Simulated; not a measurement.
Geometry relaxation, with input and output: C₂H₅InO (charge −1)

The run: geometry relaxation of C₂H₅InO, charge −1, multiplicity 2. Method and program: B3LYP/def2-SVP, UKS, core potentials def2-SVP.

The geometry comes from this level: PBE0-D4/def2-TZVP. Figures and captions count atoms from 1; the log counts them from 0 in places.

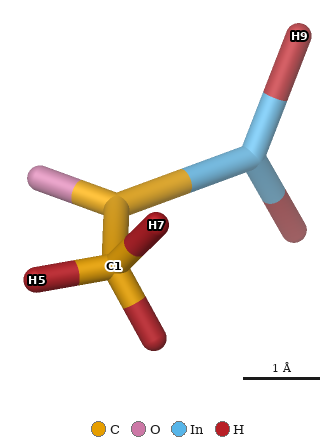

Figure 1. The input geometry (stick view, seen at a tilt; atoms are numbered from 1 in the order of the input). Sticks mark near contacts.

Input
```yaml
basis:
  gaussian:
    orbitals: def2-SVP
crystal:
  periodic: [false, false, false]
  atoms:
    - {symbol: C, position_ang: [0.344400, 1.188000, -0.839100]}
    - {symbol: C, position_ang: [0.607000, -0.087100, -0.096200]}
    - {symbol: O, position_ang: [1.705800, -0.590300, -0.051600]}
    - {symbol: In, position_ang: [-0.847800, -1.304800, 1.038800]}
    - {symbol: H, position_ang: [1.255300, 1.565500, -1.309800]}
    - {symbol: H, position_ang: [-0.427200, 1.011100, -1.595100]}
    - {symbol: H, position_ang: [-0.058700, 1.931600, -0.144300]}
    - {symbol: H, position_ang: [-1.599800, -2.644700, 0.254600]}
    - {symbol: H, position_ang: [-0.978900, -1.069400, 2.742600]}
total_charge: -1
magnetization:
  spin_polarized: true
  initial_magnetization: 1
hamiltonian:
  xc: {name: B3LYP}
relax: {}
```

Hardware: 1 thread of Arm Neoverse V2, 24 GiB of memory available, shared host.

Command:
```bash
dft run job.yaml --threads 1 --pin off --max-ram 3480MiB --events-out events.jsonl --progress --plain --runs-dir runs
```

Output
```
The last accepted step is kept in runs//last_step.txt (removed where the run ends without a failure and the disk answers)
Functional definition: B3LYP
  name "B3LYP"
  parameter a0 = 0.2
  parameter ax = 0.72
  parameter ac = 0.81
  exchange = (1 - a0 - ax)*slater_x + ax*b88_x + a0*exact_x
  correlation = (1 - ac)*vwn_rpa_c + ac*lyp_c
1107 factors; integrals over basis functions are off by at most 3.6e-4 eV
mean field evaluation 1: about -9371.3895 eV, gradient 2.0e1 eV
mean field evaluation 2: about -9371.3015 eV, gradient 2.2e1 eV
mean field evaluation 4: about -9373.6846 eV, gradient 2.7e0 eV
mean field evaluation 8: about -9373.7388 eV, gradient 1.7e-1 eV
mean field evaluation 16: about -9373.7390 eV, gradient 3.5e-4 eV
mean field -9373.73898709 eV, -344.4785540269 hartree, gradient 3.2e-5 eV, S^2 0.752355; 2 other end points of the search recorded, 0 dependent functions left out
the calculation of the forces begins
reference -9373.73927850 eV, -344.4785647363 hartree; 24, 23 occupied and 69, 70 virtual orbitals, 1107 factors
relax step   1: F+E_penalty+E_count = -9373.73898709 eV  Δ(F+E_penalty+E_count) = +0.000e0 eV  max|allowed force component| = 1.524e0 eV/Å  Δτ_max = 0.0000 Å  (42 SCF iters, accepted)
these checks for a lower state are left out or cut short: starts, cluster_reference, orbital_swaps, neighbouring_geometries, increment
1107 factors; integrals over basis functions are off by at most 3.8e-4 eV
mean field evaluation 32: about -9374.0900 eV, gradient 2.0e-5 eV
mean field -9374.08995573 eV, -344.4914518868 hartree, gradient 2.0e-5 eV, S^2 0.751172; 0 other end points of the search recorded, 0 dependent functions left out
the calculation of the forces begins
reference -9374.09023584 eV, -344.4914621806 hartree; 24, 23 occupied and 69, 70 virtual orbitals, 1107 factors
relax step   2: F+E_penalty+E_count = -9374.08995573 eV  Δ(F+E_penalty+E_count) = -3.510e-1 eV  max|allowed force component| = 7.554e-1 eV/Å  Δτ_max = 0.1912 Å  (40 SCF iters, accepted)
these checks for a lower state are left out or cut short: starts, cluster_reference, orbital_swaps, neighbouring_geometries, increment
1107 factors; integrals over basis functions are off by at most 4.0e-4 eV
mean field -9374.23144241 eV, -344.4966514261 hartree, gradient 1.5e-5 eV, S^2 0.750973; 0 other end points of the search recorded, 0 dependent functions left out
the calculation of the forces begins
reference -9374.23171576 eV, -344.4966614718 hartree; 24, 23 occupied and 69, 70 virtual orbitals, 1107 factors
relax step   3: F+E_penalty+E_count = -9374.23144241 eV  Δ(F+E_penalty+E_count) = -1.415e-1 eV  max|allowed force component| = 1.235e0 eV/Å  Δτ_max = 0.1974 Å  (37 SCF iters, accepted)
these checks for a lower state are left out or cut short: starts, cluster_reference, orbital_swaps, neighbouring_geometries, increment
1107 factors; integrals over basis functions are off by at most 4.0e-4 eV
mean field -9374.27973318 eV, -344.4984260792 hartree, gradient 2.3e-5 eV, S^2 0.751226; 0 other end points of the search recorded, 0 dependent functions left out
the calculation of the forces begins
reference -9374.28000902 eV, -344.4984362162 hartree; 24, 23 occupied and 69, 70 virtual orbitals, 1107 factors
relax step   4: F+E_penalty+E_count = -9374.27973318 eV  Δ(F+E_penalty+E_count) = -4.829e-2 eV  max|allowed force component| = 9.853e-1 eV/Å  Δτ_max = 0.1089 Å  (34 SCF iters, accepted)
these checks for a lower state are left out or cut short: starts, cluster_reference, orbital_swaps, neighbouring_geometries, increment
1107 factors; integrals over basis functions are off by at most 3.9e-4 eV
mean field -9374.30365203 eV, -344.4993050810 hartree, gradient 2.5e-5 eV, S^2 0.751215; 0 other end points of the search recorded, 0 dependent functions left out
the calculation of the forces begins
reference -9374.30392851 eV, -344.4993152414 hartree; 24, 23 occupied and 69, 70 virtual orbitals, 1107 factors
relax step   5: F+E_penalty+E_count = -9374.30365203 eV  Δ(F+E_penalty+E_count) = -2.392e-2 eV  max|allowed force component| = 4.113e-1 eV/Å  Δτ_max = 0.1010 Å  (33 SCF iters, accepted)
these checks for a lower state are left out or cut short: starts, cluster_reference, orbital_swaps, neighbouring_geometries, increment
1107 factors; integrals over basis functions are off by at most 3.9e-4 eV
mean field -9374.30725417 eV, -344.4994374569 hartree, gradient 7.4e-5 eV, S^2 0.751220; 0 other end points of the search recorded, 0 dependent functions left out
the calculation of the forces begins
reference -9374.30753113 eV, -344.4994476352 hartree; 24, 23 occupied and 69, 70 virtual orbitals, 1107 factors
relax step   6: F+E_penalty+E_count = -9374.30725417 eV  Δ(F+E_penalty+E_count) = -3.602e-3 eV  max|allowed force component| = 8.203e-2 eV/Å  Δτ_max = 0.0377 Å  (32 SCF iters, accepted)
these checks for a lower state are left out or cut short: starts, cluster_reference, orbital_swaps, neighbouring_geometries, increment
1107 factors; integrals over basis functions are off by at most 3.9e-4 eV
mean field -9374.30695900 eV, -344.4994266098 hartree, gradient 6.4e-5 eV, S^2 0.751245; 0 other end points of the search recorded, 0 dependent functions left out
the calculation of the forces begins
reference -9374.30723654 eV, -344.4994368091 hartree; 24, 23 occupied and 69, 70 virtual orbitals, 1107 factors
relax step   7: F+E_penalty+E_count = -9374.30695900 eV  Δ(F+E_penalty+E_count) = +2.952e-4 eV  max|allowed force component| = 7.158e-2 eV/Å  Δτ_max = 0.0122 Å  (33 SCF iters, rejected (line search))
these checks for a lower state are left out or cut short: starts, cluster_reference, orbital_swaps, neighbouring_geometries, increment
1107 factors; integrals over basis functions are off by at most 3.9e-4 eV
mean field evaluation 64: about -9374.2857 eV, gradient 2.2e-1 eV
mean field -9374.30750255 eV, -344.4994465848 hartree, gradient 2.1e-5 eV, S^2 0.751227; 0 other end points of the search recorded, 0 dependent functions left out
the calculation of the forces begins
reference -9374.30777978 eV, -344.4994567730 hartree; 24, 23 occupied and 69, 70 virtual orbitals, 1107 factors
relax step   8: F+E_penalty+E_count = -9374.30750255 eV  Δ(F+E_penalty+E_count) = -2.484e-4 eV  max|allowed force component| = 1.405e-2 eV/Å  Δτ_max = 0.0059 Å  (30 SCF iters, accepted)
these checks for a lower state are left out or cut short: starts, cluster_reference, orbital_swaps, neighbouring_geometries, increment
1107 factors; integrals over basis functions are off by at most 3.9e-4 eV
mean field -9374.30751219 eV, -344.4994469391 hartree, gradient 3.3e-5 eV, S^2 0.751231; 0 other end points of the search recorded, 0 dependent functions left out
the calculation of the forces begins
reference -9374.30778943 eV, -344.4994571276 hartree; 24, 23 occupied and 69, 70 virtual orbitals, 1107 factors
relax step   9: F+E_penalty+E_count = -9374.30751219 eV  Δ(F+E_penalty+E_count) = -9.641e-6 eV  max|allowed force component| = 7.457e-3 eV/Å  Δτ_max = 0.0011 Å  (25 SCF iters, accepted)
```

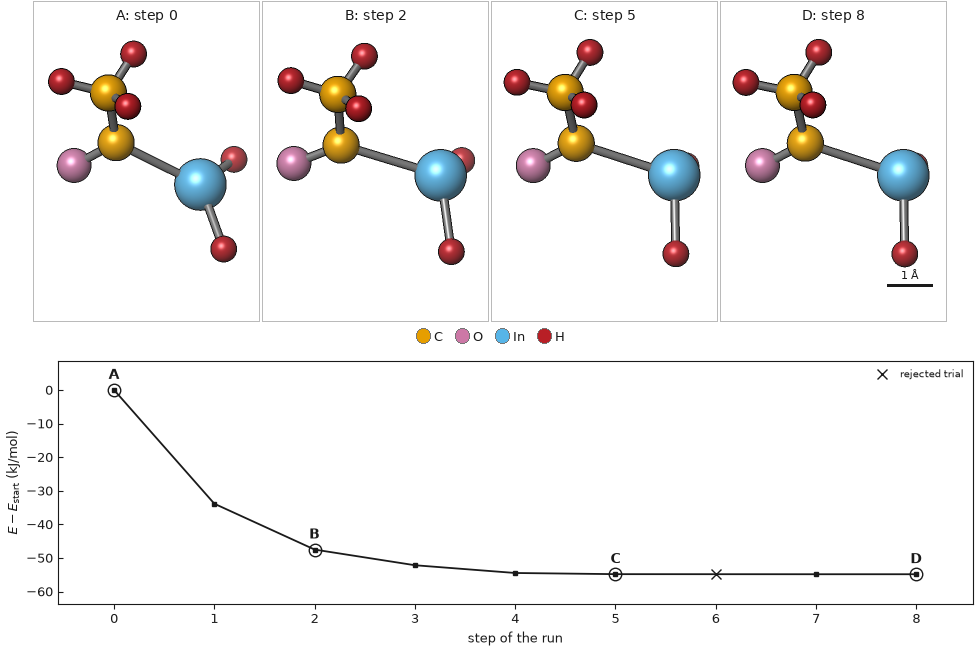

Figure 2. Frames of the relaxation (ball-and-stick view, seen at a tilt) above the curves, on which the letters mark them (the first geometry is step 0 here and step 1 in the log).

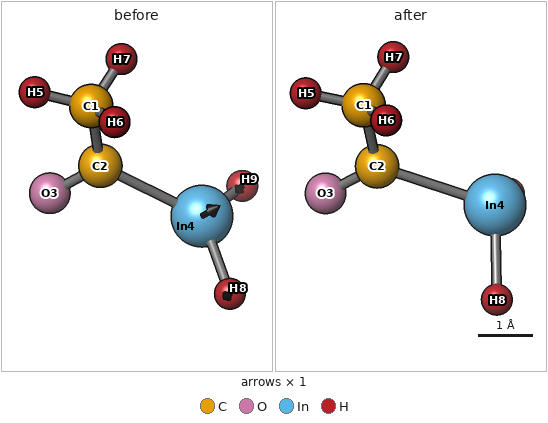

Figure 3. Before (left) and after (right) the relaxation, at one scale (ball-and-stick view, seen at a tilt). The black arrows give the displacements, at true length. The energy falls by 54.9 kJ/mol in 8 geometry steps. The largest force component goes from 1.5 to 0.0075 eV/Å. The line search rejected the trial step at point 6 (counted from 0) and went back. In4 moves most after the best rigid fit: 0.47 Å. Largest moves by element: In 0.47 Å, H 0.23 Å, C 0.05 Å, O 0.03 Å. Distances before and after: C2–In4 2.211 → 2.351 Å, In4–H9 1.725 → 1.811 Å, In4–H8 1.725 → 1.811 Å, C1–C2 1.499 → 1.537 Å. Among the angles that change: C2–In4–H8 118.8° → 106.0°, H8–In4–H9 121.5° → 109.4°, O3–C2–In4 110.5° → 121.9°. (Atoms are counted from 1 in the order of the input.)

```
1107 factors; integrals over basis functions are off by at most 3.9e-4 eV
mean field -9374.30751219 eV, -344.4994469391 hartree, gradient 3.3e-5 eV, S^2 0.751231; 1 other end points of the search recorded, 0 dependent functions left out
the calculation of the forces begins
reference -9374.30778943 eV, -344.4994571276 hartree; 24, 23 occupied and 69, 70 virtual orbitals, 1107 factors
Total energy: -9374.30778943 eV, -344.4994571276 hartree
Atom 0 at     0.369105     1.204455    -0.855849 Å, force     0.001576    -0.000972     0.000169 eV/Å
Atom 1 at     0.562279    -0.104456    -0.074274 Å, force    -0.007457     0.002759     0.001260 eV/Å
Atom 2 at     1.676006    -0.597453    -0.039677 Å, force     0.005069    -0.001139    -0.001007 eV/Å
Atom 3 at    -1.269067    -1.098380     1.013987 Å, force     0.001345    -0.000067    -0.000385 eV/Å
Atom 4 at     1.318719     1.545253    -1.310767 Å, force     0.000047    -0.000316     0.000155 eV/Å
Atom 5 at    -0.398104     1.052620    -1.635339 Å, force     0.000068    -0.000015    -0.000075 eV/Å
Atom 6 at    -0.030821     1.977557    -0.176377 Å, force    -0.000165    -0.000107    -0.000134 eV/Å
Atom 7 at    -1.420267    -2.762696     0.317478 Å, force    -0.000395    -0.000182    -0.000093 eV/Å
Atom 8 at    -0.807751    -1.217001     2.760718 Å, force    -0.000088     0.000040     0.000111 eV/Å
Dipole moment:    -0.080523     0.546220    -0.325950 e Å
```

Trajectory as extended XYZ (Å, eV, eV/Å), 9 frames, from step=1 to step=9
```
9
Properties=species:S:1:pos:R:3:forces:R:3 step=1 energy=-9373.73899
C     0.3444    1.1880   -0.8391   -0.0180   0.2632  -0.1646
C     0.6070   -0.0871   -0.0962   -0.5712  -0.7648   0.6268
O     1.7058   -0.5903   -0.0516    1.5242   0.2377  -0.5311
In   -0.8478   -1.3048    1.0388   -1.0479   0.2242   0.1195
H     1.2553    1.5655   -1.3098    0.4188   0.1738  -0.2153
H    -0.4272    1.0111   -1.5951   -0.2363  -0.0150  -0.1703
H    -0.0587    1.9316   -0.1443   -0.1540   0.1939   0.1573
H    -1.5998   -2.6447    0.2546   -0.0179  -0.3085  -0.1514
H    -0.9789   -1.0694    2.7426    0.1024  -0.0046   0.3292
9
Properties=species:S:1:pos:R:3:forces:R:3 step=2 energy=-9374.08996
C     0.3440    1.1587   -0.8205    0.1081   0.2087  -0.1605
C     0.7008   -0.1267   -0.0949    0.7554  -0.7300   0.2765
O     1.8623   -0.5273   -0.1306   -0.5729   0.3269  -0.0651
In   -1.0134   -1.2109    1.0207   -0.6332   0.5540  -0.1927
H     1.2320    1.5893   -1.3184    0.0495   0.0224  -0.0264
H    -0.4476    0.9576   -1.5591   -0.0830  -0.0141  -0.0311
H    -0.0790    1.8804   -0.1044   -0.0621   0.0381   0.0520
H    -1.6194   -2.6713    0.2230    0.2250  -0.1869   0.0991
H    -0.9797   -1.0499    2.7840    0.2132  -0.2191   0.0481
9
Properties=species:S:1:pos:R:3:forces:R:3 step=3 energy=-9374.23144
C     0.3488    1.1520   -0.8175    0.2330   0.1869  -0.1766
C     0.7128   -0.1418   -0.0883    0.9781  -0.3400  -0.0270
O     1.8870   -0.5231   -0.1394   -1.2348   0.2557   0.1454
In   -1.1674   -1.0928    0.9844   -0.0983   0.0454  -0.0032
H     1.2380    1.5883   -1.3191   -0.0808  -0.0099   0.0268
H    -0.4479    0.9504   -1.5549    0.0010  -0.0180   0.0082
H    -0.0793    1.8737   -0.0997    0.0018  -0.0165   0.0117
H    -1.5618   -2.7035    0.2534    0.1258   0.0140   0.1115
H    -0.9301   -1.1032    2.7811    0.0742  -0.1176  -0.0969
9
Properties=species:S:1:pos:R:3:forces:R:3 step=4 energy=-9374.27973
C     0.3663    1.1872   -0.8442    0.1179   0.0663  -0.0711
C     0.6477   -0.1193   -0.0862    0.7809  -0.2096  -0.0613
O     1.7999   -0.5527   -0.0989   -0.9853   0.2373   0.0950
In   -1.2396   -1.0767    0.9923    0.0758  -0.1751   0.0927
H     1.2866    1.5815   -1.3267   -0.1212  -0.0478   0.0608
H    -0.4206    1.0102   -1.6000    0.0356  -0.0115   0.0134
H    -0.0524    1.9334   -0.1443    0.0298  -0.0250  -0.0075
H    -1.5016   -2.7610    0.3232    0.0593   0.1487   0.0436
H    -0.8861   -1.2028    2.7848    0.0073   0.0167  -0.1657
9
Properties=species:S:1:pos:R:3:forces:R:3 step=5 energy=-9374.30365
C     0.3699    1.2020   -0.8545    0.0437  -0.0092  -0.0049
C     0.5883   -0.1096   -0.0775    0.3619  -0.0706  -0.0458
O     1.7150   -0.5868   -0.0562   -0.4113   0.1445   0.0109
In   -1.2559   -1.0941    1.0076   -0.0008  -0.0595   0.0384
H     1.3120    1.5611   -1.3198   -0.1008  -0.0446   0.0536
H    -0.4064    1.0431   -1.6253    0.0416  -0.0058   0.0137
H    -0.0384    1.9667   -0.1685    0.0337  -0.0231  -0.0143
H    -1.4489   -2.7670    0.3216    0.0269   0.0619   0.0179
H    -0.8355   -1.2156    2.7725    0.0051   0.0066  -0.0696
9
Properties=species:S:1:pos:R:3:forces:R:3 step=6 energy=-9374.30725
C     0.3689    1.2031   -0.8549    0.0126  -0.0131   0.0048
C     0.5661   -0.1079   -0.0732    0.0735   0.0305  -0.0363
O     1.6824   -0.5979   -0.0410   -0.0820   0.0269   0.0028
In   -1.2680   -1.0964    1.0123    0.0038  -0.0056   0.0024
H     1.3176    1.5480   -1.3124   -0.0429  -0.0183   0.0223
H    -0.4012    1.0500   -1.6324    0.0222  -0.0004   0.0101
H    -0.0334    1.9745   -0.1738    0.0164  -0.0134  -0.0109
H    -1.4221   -2.7598    0.3162   -0.0029  -0.0056  -0.0012
H    -0.8102   -1.2137    2.7592   -0.0007  -0.0009   0.0060
9
Properties=species:S:1:pos:R:3:forces:R:3 step=7 energy=-9374.30696 accepted=F
C     0.3700    1.2080   -0.8584    0.0606  -0.0107  -0.0104
C     0.5615   -0.1020   -0.0752   -0.0716  -0.0342   0.0379
O     1.6726   -0.6002   -0.0367    0.0034   0.0436  -0.0281
In   -1.2723   -1.1055    1.0191    0.0244   0.0467  -0.0346
H     1.3220    1.5470   -1.3135   -0.0395  -0.0115   0.0171
H    -0.3970    1.0582   -1.6389    0.0090  -0.0094   0.0096
H    -0.0286    1.9834   -0.1804    0.0051  -0.0121   0.0033
H    -1.4202   -2.7676    0.3197    0.0032  -0.0090  -0.0018
H    -0.8079   -1.2214    2.7641    0.0053  -0.0034   0.0069
9
Properties=species:S:1:pos:R:3:forces:R:3 step=8 energy=-9374.30750
C     0.3693    1.2045   -0.8559    0.0013  -0.0028   0.0018
C     0.5628   -0.1048   -0.0740   -0.0061   0.0140  -0.0079
O     1.6767   -0.5975   -0.0398    0.0083  -0.0039   0.0004
In   -1.2683   -1.0986    1.0138   -0.0029   0.0006   0.0006
H     1.3187    1.5460   -1.3115   -0.0093  -0.0057   0.0059
H    -0.3986    1.0524   -1.6349    0.0044   0.0007   0.0021
H    -0.0309    1.9773   -0.1761    0.0027  -0.0021  -0.0030
H    -1.4209   -2.7628    0.3175    0.0008  -0.0004  -0.0002
H    -0.8086   -1.2167    2.7608    0.0009  -0.0004   0.0002
9
Properties=species:S:1:pos:R:3:forces:R:3 step=9 energy=-9374.30751
C     0.3691    1.2045   -0.8558    0.0016  -0.0010   0.0002
C     0.5623   -0.1045   -0.0743   -0.0075   0.0028   0.0013
O     1.6760   -0.5975   -0.0397    0.0051  -0.0011  -0.0010
In   -1.2691   -1.0984    1.0140    0.0013  -0.0001  -0.0004
H     1.3187    1.5453   -1.3108    0.0000  -0.0003   0.0002
H    -0.3981    1.0526   -1.6353    0.0001   0.0000  -0.0001
H    -0.0308    1.9776   -0.1764   -0.0002  -0.0001  -0.0001
H    -1.4203   -2.7627    0.3175   -0.0004  -0.0002  -0.0001
H    -0.8078   -1.2170    2.7607   -0.0001   0.0000   0.0001
```

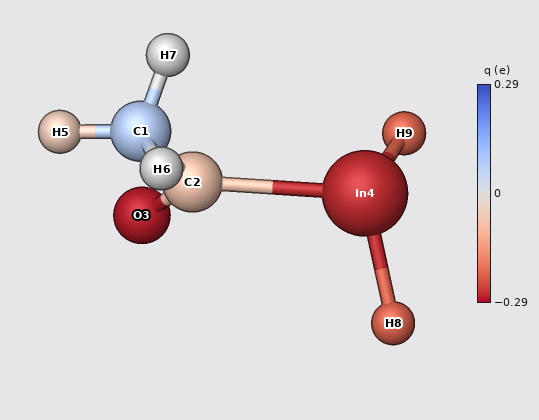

Figure 4. Mulliken charges, as the colour of each atom (ball-and-stick view, seen at a tilt; atoms are numbered from 1 in the order of the input). By element: C −0.07 to +0.07, O −0.27, In −0.27 and H −0.21 to 0.00 e.

Key numbers

| quantity | value |
| --- | --- |
| outcome | converged |
| total energy | −344.499457 hartree |
| basis functions | 93 |
| largest force | 0.008 eV/Å |
| ⟨S²⟩ | 0.751 |
| SCF solution under orbital rotations | stable |
| wall time | 57 s |
| peak memory | 0.28 GiB |
